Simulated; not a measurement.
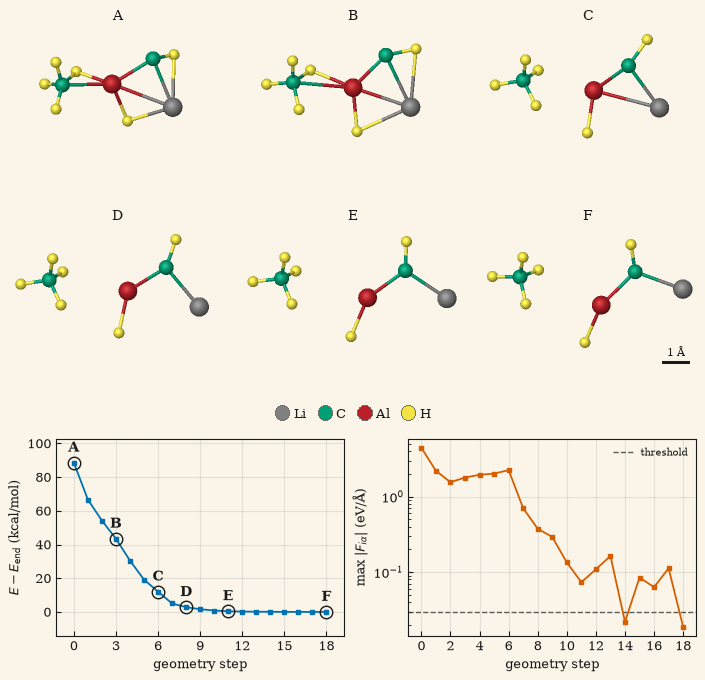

Frames of a relaxation of C$_{2}$H$_{6}$AlLi, marked on the history of the run. A ball-and-stick model, seen at a tilt.



Theory: RKS PBE-D4/def2-SVP. (force threshold 0.03 eV/Å; at most 250 steps)

### What happens along the run?

Over 18 geometry steps the energy falls by 88.6 kcal/mol. The largest force component goes from 4.5 to 0.019 eV/Å. The forces were under the threshold at step 14 (counted from 0), but the run went on from there. The Li atom moves most after the best rigid fit: 1.67 Å. By element the largest moves are Li 1.67 Å, Al 1.08 Å, H 0.96 Å, C 0.80 Å. Among the contacts that change: H–Li 1.934 → 4.229 Å, Al–C 1.954 → 3.286 Å, Al–H 1.520 → 2.727 Å, Al–Li 2.452 → 3.137 Å. Bonds break: Al–C (1.95 → 3.29 Å), Al–H (1.52 → 2.73 Å), H–Li (1.93 → 4.23 Å). Bond angles that change, for instance: C–Al–H 103.0° → 154.5°, H–C–H 64.8° → 108.7°, Li–C–H 74.9° → 118.1°. From step 0 to 3: H atoms move most (0.53 Å), energy −45.1 kcal/mol. From step 3 to 6: the Li atom moves most (0.52 Å), energy −31.4 kcal/mol. From step 6 to 8: the Li atom moves most (0.37 Å), energy −9.20 kcal/mol. From step 8 to 11: the Li atom moves most (0.57 Å), energy −2.43 kcal/mol. From step 11 to 18: an H atom moves most (0.41 Å), energy −0.41 kcal/mol.

The run behind this (10 atoms in its input) took 34 s of wall time on 2 threads of Arm Neoverse V2. Command: `dft run in.yaml --threads 2 --pin off --events-out ev --progress --plain --max-ram 4352MiB`. The host was shared, so the time is rough. The program was a development build.
